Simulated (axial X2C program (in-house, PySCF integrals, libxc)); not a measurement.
**Relativistic diatomic calculation for HgGa**

- system: HgGa, single determinant with M_S = 1/2 and |Λ| = 1.
- method: PBE50, spin-free X2C-1e, Hg dyall-cv3z, Ga dyall-cv3z (cores contracted) (axial X2C program (in-house, PySCF integrals, libxc))

### Summary

```
                    quantity                                                                 value
                     outcome                                                             converged
              bond length rₑ                                                               2.843 Å
                          ωₑ                                                            84.15 cm⁻¹
       energy at the minimum                                                  −21569.19645 hartree
   depth below the fragments                                                               0.17 eV
largest ⟨S²⟩ along the curve                                                                  0.75
                    hardware  1 thread of Arm Neoverse V1, 24 GiB of memory available, shared host
                   wall time                                                                  12 s
                 peak memory                                                               1.1 GiB
```

### Remarks

Limits: 5 of the 10 points asked for were kept.

### Input
```
{"zs": [80, 31], "q": 0, "bas": ["dyall-cv3z", "dyall-cv3z"], "levels": ["PBE0", "HF", "PBE50"], "cc": true, "r0": 2.57, "thr": -1.0, "nmax": 90, "npts": 10, "nst": 2, "ntry": 6}
```

The line is the task of a batch: nuclear charges, charge, bases, the levels to run, a first guess of the distance and further settings. This report covers PBE50 without spin-orbit coupling. The log is that of the reference distance 2.752 Å.

Launched within a batch (the task file carries these settings):
```bash
python <driver script> task.json out
```

### The program's output
```
spin-free X2C-1e  PBE50
basis functions 286  fitting functions 1477  grid points 5804
iter        total energy     max residual
   1     -21569.189057326     4.45e-01
   2     -21569.195340554     9.35e-03
   3     -21569.195683501     7.74e-02
   4     -21569.196210521     6.01e-04
   5     -21569.196212784     2.96e-04
   6     -21569.196213864     2.59e-04
   7     -21569.196214078     1.36e-04
   8     -21569.196214125     3.16e-05
   9     -21569.196214130     2.47e-05
  10     -21569.196214132     7.21e-06
converged
one-electron -30553.25692238  Coulomb 8960.89800766  exact exchange -223.43742980  xc functional -230.27468178  nuclear repulsion 476.87481217
```

### The points of the curve

```csv
R (Å),E (hartree),"dipole (D; origin at the first atom, positive when the second is positive)",highest filled (eV),lowest empty (eV)
2.587,−21569.193907,−0.62,−4.69,−1.70
2.669,−21569.195447,−0.60,−4.65,−1.66
2.752,−21569.196214,−0.58,−4.63,−1.62
2.848,−21569.196454,−0.56,−4.60,−1.58
2.945,−21569.196241,−0.54,−4.58,−1.54
```

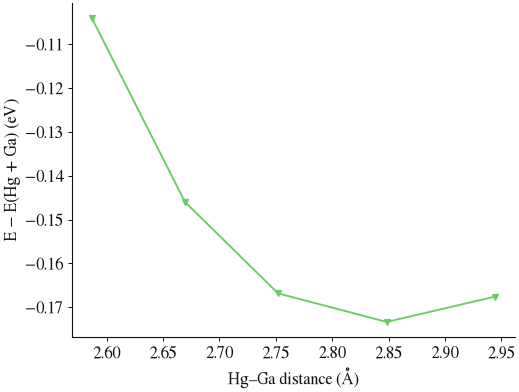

**Figure 1.** Energy at 5 bond lengths, for one set of occupations held fixed; the line joins the points. A polynomial of degree 3 through 5 points gives rₑ = 2.843 Å, ωₑ = 84.15 cm⁻¹ and Bₑ = 0.04060 cm⁻¹. The minimum lies 0.17 eV below Hg + Ga, each computed as one determinant at the same level.

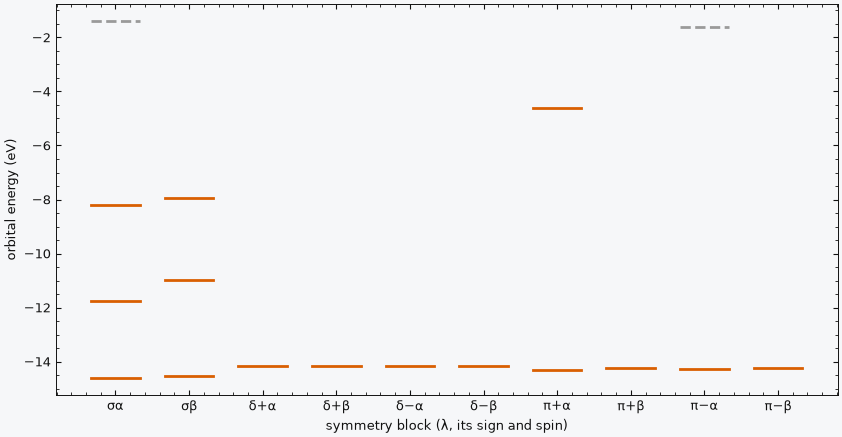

**Figure 2.** Orbital energies near the frontier at 2.75 Å, filled (solid) and empty (dashed); a label such as π−α means λ = −1 and α spin. The highest filled orbital (π+α; 82 % Ga p, 15 % Hg p) lies at −4.63 eV, the lowest empty one (π−α; 71 % Ga p, 27 % Hg p) at −1.62 eV.
